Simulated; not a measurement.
Single-point calculation of PH (charge −1)

- system: PH, charge −1, multiplicity 2
- method: PBE0/def2-TZVPP, UKS, dispersion D4

The geometry was optimised with PBE0/def2-SVP.

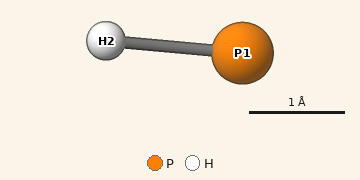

*The structure (ball-and-stick view, seen at a tilt; atoms are numbered from 1 in the order of the input).*

Bond lengths as drawn: H–P 1.46 Å.

The input:
```yaml
basis:
  gaussian:
    orbitals: def2-TZVPP
crystal:
  periodic: [false, false, false]
  atoms:
    - {symbol: P, position_ang: [0.000000, -0.000000, -0.029218]}
    - {symbol: H, position_ang: [-0.000000, 0.000000, 1.428288]}
hamiltonian:
  xc: pbe0
  dispersion: d4
magnetization:
  spin_polarized: true
  initial_magnetization: 1
total_charge: -1
```

Launch command:
```bash
dft run job.yaml --threads 1 --pin off --max-ram 3480MiB --events-out events.jsonl --progress --plain --runs-dir runs
```

What the program printed:
```
Functional definition: PBE0
  name "PBE0"
  parameter a = 0.25
  parameter kappa = 0.804
  parameter beta = 0.06672455060314922
  exchange = (1 - a)*pbe_x(kappa = kappa, mu = beta*pi^2/3) + a*exact_x
  correlation = pbe_c(beta = beta)
359 factors; their error is unknown
mean field evaluation 1: about -9299.9686 eV, gradient 7.1e0 eV
mean field evaluation 2: about -9300.1131 eV, gradient 5.5e0 eV
mean field evaluation 4: about -9300.2444 eV, gradient 2.5e-1 eV
mean field evaluation 8: about -9300.2470 eV, gradient 3.7e-3 eV
mean field -9300.24702381 eV, -341.7777741911 hartree, gradient 7.0e-5 eV, S^2 0.755840; 0 other end points of the search recorded, 0 dependent functions left out
reference -9300.24704017 eV, -341.7777747922 hartree; 9, 8 occupied and 47, 48 virtual orbitals, 359 factors
Total energy: -9300.26242918 eV, -341.7783403281 hartree
```

Key numbers:

```json
{"quantity": "outcome", "value": "converged"}
{"quantity": "total energy", "value": "−341.778340 hartree"}
{"quantity": "SCF energy", "value": "−341.777775 hartree"}
{"quantity": "dispersion energy", "value": "−0.000566 hartree"}
{"quantity": "basis functions", "value": "56"}
{"quantity": "⟨S²⟩", "value": "0.756"}
{"quantity": "SCF solution under orbital rotations", "value": "stable"}
{"quantity": "hardware", "value": "1 thread of Arm Neoverse V1, 24 GiB of memory available, shared host"}
{"quantity": "wall time", "value": "0.61 s"}
{"quantity": "peak memory", "value": "0.084 GiB"}
```
